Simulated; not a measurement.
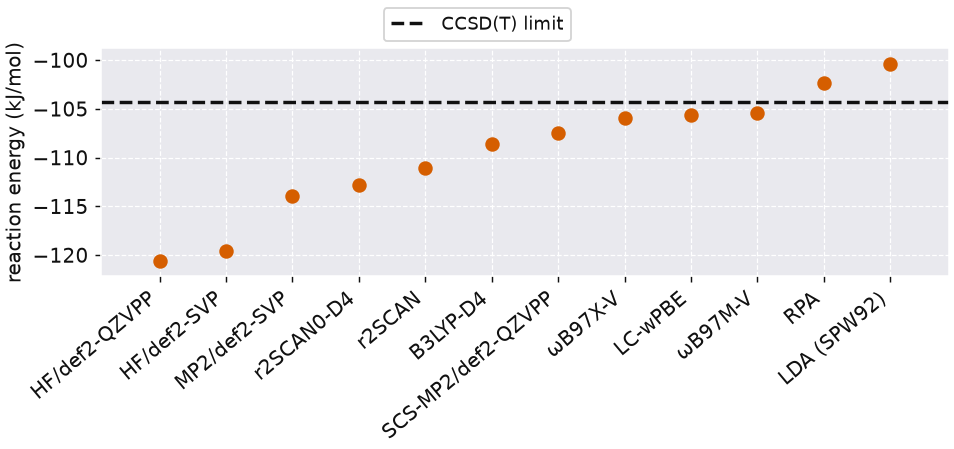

Electronic reaction energy of C₂H₅Cl₂Ga (C[CH2][Ga]([Cl])[Cl]) + H₂Se ([SeH2]) → GaHSeCl₂ ([Cl][Ga]([Cl])[SeH]) + C₂H₆ (CC) (SMILES in brackets) at several levels (functionals in def2-TZVPP unless a basis is named), isolated molecules at PBE0-D4 triple-zeta geometries, minima by their frequencies, no zero-point or thermal terms. The line is frozen-core CCSD(T) at the basis limit (MP2 extrapolated from triple and quadruple zeta, plus CCSD(T) less MP2 in a smaller set). RPA holds a correlation term that converges slowly with the basis, so part of the distance to the limit is basis error. No dispersion term is added to r2SCAN and LC-wPBE. The distance of HF/def2-SVP, MP2/def2-SVP and SCS-MP2/def2-QZVPP to the limit includes basis error.

> What range do the values span, the line included?

From −120.6 kJ/mol (HF/def2-QZVPP) to −100.4 kJ/mol (LDA (SPW92)).

> Which level comes closest to the line (CCSD(T) limit), and which misses most?

Closest ωB97M-V (−105.4 kJ/mol), against −104.2 kJ/mol; farthest HF/def2-QZVPP (−120.6 kJ/mol).

Note: no scalar relativity up to krypton; outer-core shells are correlated without core-valence functions, which makes the correlated values less sure; one conformer of each flexible molecule.
